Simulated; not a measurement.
# Geometry relaxation, with input and output: ZnO

ZnO (Pm-3m, 2 atoms in the cell), computed with DFT, r2SCAN+rVV10, plane waves, PAW, no spin polarisation.

The structure was built on a prototype by a generator. The geometry comes from this level: PBEsol.

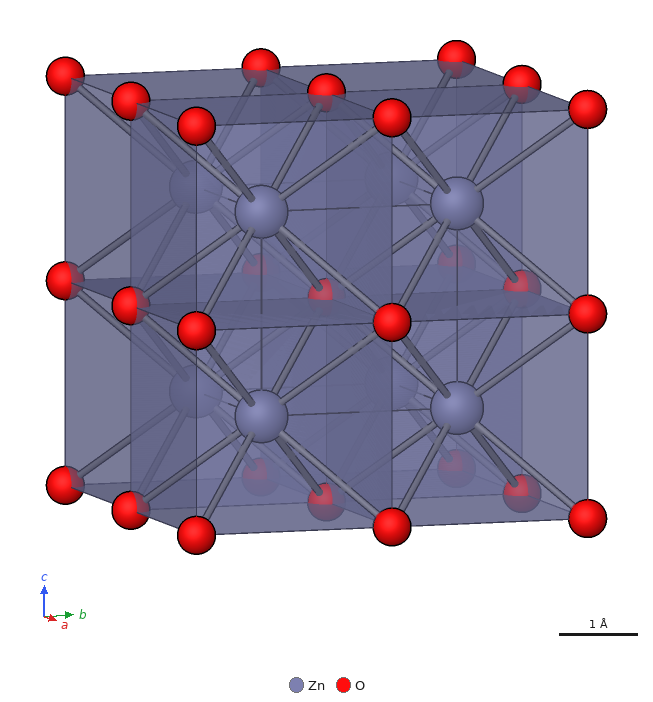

Figure 1. The starting structure (polyhedral view of the cell of the calculation, seen slightly off an axis; polyhedra are completed across the faces of the cell). An atom can appear more than once, as a periodic image.

The input:
```yaml
crystal:
  lattice:
    - [2.6445359006, 0.0, 0.0]
    - [0.0, 2.6445359006, 0.0]
    - [0.0, 0.0, 2.6445359006]
  atoms:
    - { symbol: Zn, position: [0.0, 0.0, 0.0] }
    - { symbol: O, position: [0.5, 0.5, 0.5] }
kpoints:
  mp_grid: { grid: [8, 8, 8] }
hamiltonian:
  xc: r2scan
  dispersion: rvv10
scf:
  occupations: { method: fermi_dirac, width: 0.03 }
relax:
  f_tol: 0.01
  cell: {}
  max_steps: 120
```

Hardware: 2 threads of AMD EPYC (Zen 5), 32 GiB of memory available, shared host.

Command:
```bash
dft run input.yaml --threads 2 --pin off --max-ram 2211MiB --backend cpu --events-out ev --progress --plain --runs-dir out
```

The program's output:
```
Engine: dft, x86_64-unknown-linux-gnu
Pseudopotentials: kind: paw
Pseudopotential: Zn, paw, valence charge 12, recommended cutoff 500 eV (meta_gga), Zn.paw
Pseudopotential: O, paw, valence charge 6, recommended cutoff 500 eV (meta_gga), O.paw
Functional definition: r2SCAN+rVV10
  parameter k0 = 0.174
  parameter k1 = 0.065
  parameter a1 = 4.9479
  exchange = r2scan_x(k0 = k0, k1 = k1, a1 = a1)
  correlation = r2scan_c + rvv10(11.95, 0.0093)
Crystal: 2 atoms, lattice volume = 18.495 Å³
Basis set: ecut = 500 eV, 461 PW (Γ), exchange–correlation on 96×96×96 points (64 copies of the dense FFT grid, shifted against one another)
Bands: 13, of which v1, the nominal top of the filled ones, is band 9 counted from 1 (8 counted from 0)
Symmetry: 48 space group operations
Space group: Pm-3m (ITA 221), of the structure as read, at distance tolerance 2.6e-5 Å
k-points: 35 of 512
Non-local potential: Zn, projectors of the file, l = 0: 2, l = 1: 2, l = 2: 3, l = 3: 1
Non-local potential: O, projectors of the file, l = 0: 2, l = 1: 2, l = 2: 1
PAW form: soft (Blöchl's): semilocal exchange-correlation on the pseudo side does not see the compensation charge
rVV10 density: all electrons in the spheres
PAW frozen core: Zn, regenerated for the run's functional (the file was generated under x = pbe(κ = 0.804, μ = 0.2195149727645171), c = pbe(β = 0.06672455060314922))
PAW frozen core: O, regenerated for the run's functional (the file was generated under x = pbe(κ = 0.804, μ = 0.2195149727645171), c = pbe(β = 0.06672455060314922))
PAW one-centre angular grid: Zn, 590 points (default); XC on 261 of its mesh's 2673 points in the sphere
PAW one-centre angular grid: O, 302 points (default); XC on 160 Gauss nodes
Initial density: superposition of atomic densities (neutral atoms: chi_scale 0, normalization atom), corrected by the library's trained network
Initial wavefunctions: pseudopotential atomic-orbital guess
Functional: x = r2scan, c = r2scan + rvv10(b = 11.95, C = 0.0093); τ floored in thin density (d = 2e-4 eV/Å³)
SCF iter   1: F=—  HF=-3892.097685 eV  |F-HF|=—  |Δ(HF+E_count)|=         —  Δρ=2.25e-2  dr2=4.97e-2  dr2_τ=4.45e-2  ethr=1.77e-3  ⟨swp⟩=4.9  Hψ=2441  notcnv=0
preconditioner: auto → none  [insulator: Δε(μ)=1.427 eV  Ē_g=17.573 eV  σ=0.030 eV  W_gap=0.91  n_scr=6 (ndim 8)  ℏωp=36.6 eV  f_vac=0.000  D(μ)=0.12/eV (n_scr^D=0)  ε∞_Penn≈5.3]
SCF iter   2: F=—  HF=-3892.119919 eV  |F-HF|=—  |Δ(HF+E_count)|=   2.22e-2  Δρ=5.47e-3  dr2=2.21e-3  dr2_τ=7.27e-4  ethr=2.76e-4  ⟨swp⟩=2.1  Hψ=1161  notcnv=0
SCF iter   3: F=—  HF=-3892.119334 eV  |F-HF|=—  |Δ(HF+E_count)|=   5.85e-4  Δρ=4.48e-3  dr2=1.41e-3  dr2_τ=7.64e-5  ethr=1.23e-5  ⟨swp⟩=2.0  Hψ=875  notcnv=0
SCF iter   4: F=—  HF=-3892.119479 eV  |F-HF|=—  |Δ(HF+E_count)|=   1.45e-4  Δρ=2.25e-3  dr2=1.01e-3  dr2_τ=6.56e-5  ethr=7.81e-6  ⟨swp⟩=2.2  Hψ=823  notcnv=0
SCF iter   5: F=—  HF=-3892.119234 eV  |F-HF|=—  |Δ(HF+E_count)|=   2.46e-4  Δρ=1.99e-4  dr2=7.40e-6  dr2_τ=8.80e-7  ethr=5.64e-6  ⟨swp⟩=2.0  Hψ=610  notcnv=0
SCF iter   6: F=—  HF=-3892.119233 eV  |F-HF|=—  |Δ(HF+E_count)|=   5.89e-7  Δρ=7.28e-5  dr2=8.40e-7  dr2_τ=3.25e-8  ethr=4.11e-8  ⟨swp⟩=1.7  Hψ=776  notcnv=0
SCF iter   7: F=-3892.119233 eV  HF=-3892.119233 eV  |F-HF|=1.34e-9  |Δ(HF+E_count)|=   1.40e-7  Δρ=4.76e-6  dr2=1.11e-9  dr2_τ=5.51e-10  ethr=5.56e-10  ⟨swp⟩=4.6  Hψ=1612  notcnv=0
SCF 1 converged in 7 iterations: F = -3892.119233 eV  dr2 = 1.11e-9
  greatest PAW one-centre occupation: 0.991 electrons in one spin orbital (limit 2), on the Zn atom at site 0 (counted from 0), in its partial waves of l = 2
relax step   1: F+E_penalty+E_count = -3892.11923306 eV  Δ(F+E_penalty+E_count) = +0.000e0 eV  max|allowed force component| = 8.727e-30 eV/Å  Δτ_max = 0.0000 Å  P = -1.545 GPa  Ω = 18.495 Å³  (7 SCF iters, dr2 threshold 1.00e-7 eV, accepted)
Crystal: 2 atoms, lattice volume = 18.407 Å³
rVV10 density: all electrons in the spheres
Initial density: handed on by an earlier stage of this run
Initial wavefunctions: those handed on with the density
iter 1 solved again at ethr=1.82e-7 eV; its pass at ethr=3.10e-3 eV (dr2=3.28e-5 eV) is discarded
SCF iter   1: F=—  HF=-3892.119706 eV  |F-HF|=—  |Δ(HF+E_count)|=         —  Δρ=4.93e-4  dr2=2.99e-5  dr2_τ=1.56e-4  ethr=1.82e-7  ⟨swp⟩=2.1  Hψ=2916  notcnv=0
automatic band count: iteration 1 solves 12 bands in place of 13: the levels show a gap, and the empty bands left out lie too high to hold charge; the band table lists the bands solved (type scf.n_extra_bands for more)
preconditioner: auto → none  [insulator: Δε(μ)=1.411 eV  Ē_g=15.401 eV  σ=0.030 eV  W_gap=0.92  n_scr=6 (ndim 8)  ℏωp=36.7 eV  f_vac=0.000  D(μ)=0.12/eV (n_scr^D=0)  ε∞_Penn≈6.7]
SCF iter   2: F=—  HF=-3892.119906 eV  |F-HF|=—  |Δ(HF+E_count)|=   2.00e-4  Δρ=2.72e-4  dr2=1.11e-5  dr2_τ=5.59e-7  ethr=1.66e-7  ⟨swp⟩=2.0  Hψ=736  notcnv=0
SCF iter   3: F=—  HF=-3892.119904 eV  |F-HF|=—  |Δ(HF+E_count)|=   2.00e-6  Δρ=1.31e-4  dr2=1.99e-6  dr2_τ=4.68e-7  ethr=6.17e-8  ⟨swp⟩=2.0  Hψ=720  notcnv=0
SCF iter   4: F=—  HF=-3892.119904 eV  |F-HF|=—  |Δ(HF+E_count)|=   1.75e-7  Δρ=5.30e-5  dr2=2.96e-7  dr2_τ=2.06e-8  ethr=1.11e-8  ⟨swp⟩=2.0  Hψ=593  notcnv=0
SCF iter   5: F=-3892.119904 eV  HF=-3892.119904 eV  |F-HF|=2.21e-8  |Δ(HF+E_count)|=   5.09e-8  Δρ=1.89e-5  dr2=3.89e-8  dr2_τ=3.67e-9  ethr=1.11e-9  ⟨swp⟩=4.1  Hψ=1454  notcnv=0
SCF 2 converged in 5 iterations: F = -3892.119904 eV  dr2 = 3.89e-8
relax step   2: F+E_penalty+E_count = -3892.11990359 eV  Δ(F+E_penalty+E_count) = -6.705e-4 eV  max|allowed force component| = 7.790e-30 eV/Å  Δτ_max = 0.0000 Å  P = -0.640 GPa  Ω = 18.407 Å³  energy of the carried Pulay correction = +6.863e-5 eV  (5 SCF iters, dr2 threshold 2.00e-7 eV, accepted)
Crystal: 2 atoms, lattice volume = 18.345 Å³
rVV10 density: all electrons in the spheres
iter 1 solved again at ethr=9.11e-8 eV; its pass at ethr=3.10e-3 eV (dr2=1.64e-5 eV) is discarded
SCF iter   1: F=—  HF=-3892.119976 eV  |F-HF|=—  |Δ(HF+E_count)|=         —  Δρ=3.49e-4  dr2=1.51e-5  dr2_τ=7.76e-5  ethr=9.11e-8  ⟨swp⟩=2.1  Hψ=2907  notcnv=0
automatic band count: iteration 1 solves 12 bands in place of 13: the levels show a gap, and the empty bands left out lie too high to hold charge; the band table lists the bands solved (type scf.n_extra_bands for more)
preconditioner: auto → none  [insulator: Δε(μ)=1.428 eV  Ē_g=15.430 eV  σ=0.030 eV  W_gap=0.92  n_scr=6 (ndim 8)  ℏωp=36.8 eV  f_vac=0.000  D(μ)=0.12/eV (n_scr^D=0)  ε∞_Penn≈6.7]
SCF iter   2: F=—  HF=-3892.120076 eV  |F-HF|=—  |Δ(HF+E_count)|=   1.00e-4  Δρ=1.97e-4  dr2=5.79e-6  dr2_τ=2.91e-7  ethr=8.42e-8  ⟨swp⟩=2.0  Hψ=736  notcnv=0
SCF iter   3: F=—  HF=-3892.120075 eV  |F-HF|=—  |Δ(HF+E_count)|=   1.01e-6  Δρ=9.40e-5  dr2=9.92e-7  dr2_τ=2.39e-7  ethr=3.22e-8  ⟨swp⟩=2.0  Hψ=718  notcnv=0
SCF iter   4: F=-3892.120075 eV  HF=-3892.120075 eV  |F-HF|=4.68e-8  |Δ(HF+E_count)|=   5.55e-8  Δρ=3.82e-5  dr2=1.46e-7  dr2_τ=1.11e-8  ethr=1.11e-9  ⟨swp⟩=2.9  Hψ=1620  notcnv=0
SCF 3 converged in 4 iterations: F = -3892.120075 eV  dr2 = 1.46e-7
relax step   3: F+E_penalty+E_count = -3892.12007531 eV  Δ(F+E_penalty+E_count) = -1.717e-4 eV  max|allowed force component| = 2.383e-30 eV/Å  Δτ_max = 0.0000 Å  P = +0.006 GPa  Ω = 18.345 Å³  energy of the carried Pulay correction = +1.170e-4 eV  (4 SCF iters, dr2 threshold 2.00e-7 eV, accepted)
rVV10 density: all electrons in the spheres
Initial wavefunctions: pseudopotential atomic-orbital guess (no wavefunctions were taken with the density)
iter 1 solved again at ethr=1.76e-8 eV; its pass at ethr=3.10e-3 eV (dr2=3.16e-6 eV) is discarded
SCF iter   1: F=—  HF=-3892.119948 eV  |F-HF|=—  |Δ(HF+E_count)|=         —  Δρ=4.46e-5  dr2=1.12e-7  dr2_τ=9.76e-8  ethr=1.76e-8  ⟨swp⟩=3.1  Hψ=3808  notcnv=0
preconditioner: auto → none  [insulator: Δε(μ)=1.428 eV  Ē_g=17.514 eV  σ=0.030 eV  W_gap=0.92  n_scr=6 (ndim 8)  ℏωp=36.8 eV  f_vac=0.000  D(μ)=0.12/eV (n_scr^D=0)  ε∞_Penn≈5.4]
SCF iter   2: F=—  HF=-3892.119948 eV  |F-HF|=—  |Δ(HF+E_count)|=   2.58e-7  Δρ=3.32e-5  dr2=6.91e-8  dr2_τ=1.44e-8  ethr=6.20e-10  ⟨swp⟩=2.0  Hψ=733  notcnv=0
SCF iter   3: F=—  HF=-3892.119948 eV  |F-HF|=—  |Δ(HF+E_count)|=   3.00e-8  Δρ=1.50e-5  dr2=9.34e-9  dr2_τ=5.71e-9  ethr=3.84e-10  ⟨swp⟩=2.0  Hψ=723  notcnv=0
SCF iter   4: F=—  HF=-3892.119948 eV  |F-HF|=—  |Δ(HF+E_count)|=   1.90e-8  Δρ=6.13e-6  dr2=2.87e-9  dr2_τ=9.58e-10  ethr=5.19e-11  ⟨swp⟩=2.3  Hψ=717  notcnv=0
SCF iter   5: F=—  HF=-3892.119948 eV  |F-HF|=—  |Δ(HF+E_count)|=   3.01e-9  Δρ=9.98e-7  dr2=7.44e-11  dr2_τ=1.27e-11  ethr=1.59e-11  ⟨swp⟩=2.0  Hψ=754  notcnv=0
SCF iter   6: F=-3892.119948 eV  HF=-3892.119948 eV  |F-HF|=1.36e-12  |Δ(HF+E_count)|=  5.96e-11  Δρ=1.26e-7  dr2=1.90e-12  dr2_τ=1.33e-13  ethr=1.00e-12  ⟨swp⟩=5.3  Hψ=1865  notcnv=0
SCF 4 converged in 6 iterations: F = -3892.119948 eV  dr2 = 1.90e-12
relax step   4: F+E_penalty+E_count = -3892.11994756 eV  Δ(F+E_penalty+E_count) = +1.277e-4 eV  max|allowed force component| = 1.824e-30 eV/Å  Δτ_max = 0.0000 Å  P = +0.005 GPa  Ω = 18.345 Å³  stress off target by 4.82e-3 GPa  SCF on the basis re-selected at this cell (its energy is not comparable with the rows above)  (6 SCF iters)
```

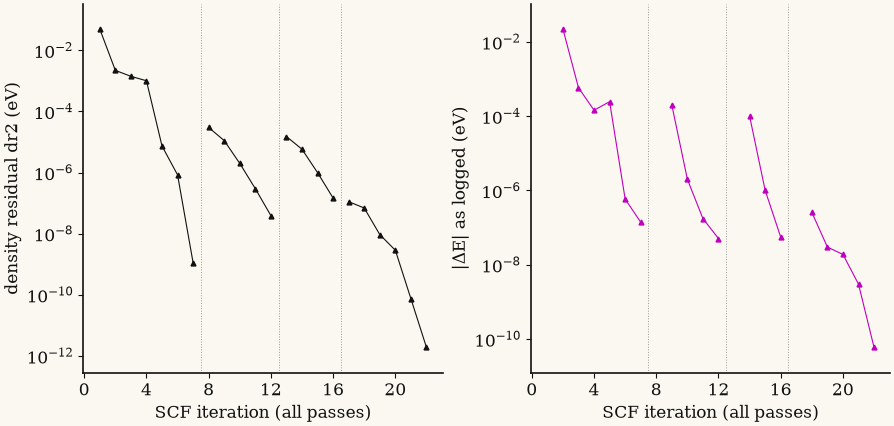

Figure 2. Convergence of the self-consistent field: density residual dr2 and size of the energy change against the SCF iteration. The dotted lines part the SCF passes of the relaxation: geometry steps, rejected trials and re-solves on a re-selected basis. The passes take 7, 5, 4 and 6 iterations.

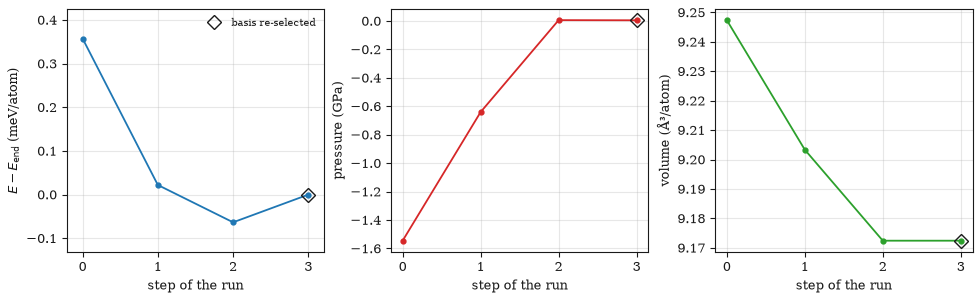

Figure 3. Progress of the relaxation, step by step (the first geometry is step 0 here and step 1 in the log). Over 2 geometry steps the energy falls by 0.4 meV per atom. All forces vanish by symmetry, so only the cell relaxes. The pressure goes from −1.55 to 0.00 GPa. The atoms keep their places relative to the cell (all moves are under 0.005 Å). The volume changes by −0.8 %, with a = b = c 2.645 → 2.637 Å (−0.3 %). Among the contacts that change: Zn1–O2 2.290 → 2.284 Å. The space group stays Pm-3m (No. 221). A last SCF at the same geometry on a re-selected plane-wave basis shifts the energy by +0.1 meV per atom. (Atoms are counted from 1 in the order of the input.)

```
basis re-selected at this cell: Δ(F+E_penalty+E_count) = +1.277e-4 eV, ΔP = -0.001 GPa vs the last step (what re-selecting the basis moved, of the pressure what is left beyond the Pulay correction that the steps carried, after the strain that the cell walked since its last selection, with what the two solves' SCF thresholds leave and, on support functions, any second-order correction that the steps lacked; it is no measure of the basis error at this ecutwfc). This SCF's stress stands 4.82e-3 GPa from its target on what of the cell is left free (relax.cell.stress_tol is 5.00e-2 GPa) and its largest allowed force component is 1.82e-30 eV/Å (relax.f_tol is 1.00e-2 eV/Å): within both
SCF converged after 6 iterations
Free energy (F): -3892.119948 eV
Harris-Foulkes:  -3892.119948 eV  (|F-HF|=1.36e-12)
Internal energy: -3892.119473 eV  (E = F + TS)
E sigma→0 (E₀):  -3892.119710 eV
Entropy (-TS):   -0.000475 eV (-0.237 meV/atom)
Fermi energy:    11.235797 eV
--- Per-component energies (eV) ---
  E_band       = 86.656825
  E_kinetic    = 307.404639
  E_local      = -1614.020216  (includes V_loc(G=0)·N_el)
  E_nonlocal   = 671.670097
  E_hartree    = 663.373873
  E_xc         = -195.355547
  E_vxc        = -157.671300  (∫ρ·V_xc dr)
  E_paw        = -2015.521714  (= ΣΔE_a)
  E_vpaw       = -456.833466  (= ΣTr[D̂ρ^β])
  E_aug_tail   = 0.000773  (compensation charges beyond the density's cutoff)
  E_vtau       = 9.358588  (kinetic-family band-sum trace: ∫τ·v_τ [+ j·A + Jᵃ·Aᵃ] dr)
  E_ewald      = -1709.456817
  E_core_change = -0.214560  (= ΣΔE_core)
  E_smearing   = -0.000475  (= −TS)
  E_closure    = -0.000000  (closes the sum)
  Σ components = -3892.119948   (vs F -3892.119948, Δ=0.00e0)
--- Forces (eV/Å), atoms counted from 1 ---
  atom   1  Zn     0.00000000     0.00000000    -0.00000000
  atom   2  O      0.00000000    -0.00000000     0.00000000
  max |Σ_I F_I| component: 3.71e-30 eV/Å
--- Stress (GPa, compression-positive) ---
        0.004818      -0.000000       0.000000
       -0.000000       0.004818       0.000000
        0.000000       0.000000       0.004818
  P = ⅓ Tr σ = 0.0048 GPa (0.048 kbar)
--- Relaxed structure (3 steps of the walk, 3 accepted, 1 SCFs on fresh bases) ---
  F+E_penalty+E_count = -3892.11994756 eV   max|allowed force component| = 1.824e-30 eV/Å   (the final SCF, on the basis selected at the relaxed cell)
  cell:  # Å, volume = 18.3449 Å³
    - [2.6373721192944495, -3.76158192263132e-37, 4.81482486096809e-35]
    - [-3.76158192263132e-37, 2.6373721192944495, 0.0]
    - [4.81482486096809e-35, 0.0, 2.6373721192944495]
  atoms:
    - { symbol: Zn, position: [6.89953717402349e-49, 4.829676021816442e-48, 4.741325843332735e-38] }
    - { symbol: O, position: [0.5, 0.5, 0.5] }
```

Trajectory as extended XYZ (Å, eV, eV/Å), 4 frames, from step=1 to step=4:
```
2
Lattice="2.6445 0.0000 0.0000 0.0000 2.6445 0.0000 0.0000 0.0000 2.6445" Properties=species:S:1:pos:R:3:forces:R:3 step=1 energy=-3892.11923 pressure_GPa=-1.55
Zn    0.0000    0.0000    0.0000    0.0000   0.0000   0.0000
O     1.3223    1.3223    1.3223    0.0000   0.0000   0.0000
2
Lattice="2.6403 0.0000 0.0000 0.0000 2.6403 0.0000 0.0000 0.0000 2.6403" Properties=species:S:1:pos:R:3:forces:R:3 step=2 energy=-3892.11990 pressure_GPa=-0.64
Zn    0.0000    0.0000    0.0000    0.0000   0.0000   0.0000
O     1.3202    1.3202    1.3202    0.0000   0.0000   0.0000
2
Lattice="2.6374 0.0000 0.0000 0.0000 2.6374 0.0000 0.0000 0.0000 2.6374" Properties=species:S:1:pos:R:3:forces:R:3 step=3 energy=-3892.12007 pressure_GPa=0.01
Zn    0.0000    0.0000    0.0000    0.0000   0.0000   0.0000
O     1.3187    1.3187    1.3187    0.0000   0.0000   0.0000
2
Lattice="2.6374 0.0000 0.0000 0.0000 2.6374 0.0000 0.0000 0.0000 2.6374" Properties=species:S:1:pos:R:3:forces:R:3 step=4 energy=-3892.11995 pressure_GPa=0.00
Zn    0.0000    0.0000    0.0000    0.0000   0.0000   0.0000
O     1.3187    1.3187    1.3187    0.0000   0.0000   0.0000
```

Summary:

- outcome: converged
- space group (tolerance 0.01 Å): Pm-3m (221)
- electrons treated: 18
- free energy: −3892.1199 eV
- Fermi energy: 11.236 eV
- pressure: 0.00 GPa
- final volume: 18.34 Å³
- largest force (length of the vector) at the end: under 0.001 eV/Å
- final cell: a = 2.637 Å, b = 2.637 Å, c = 2.637 Å, α = 90.00°, β = 90.00°, γ = 90.00°
- wall time: 2.5 s (CPU time 4.6 s)
- peak memory: 0.43 GiB
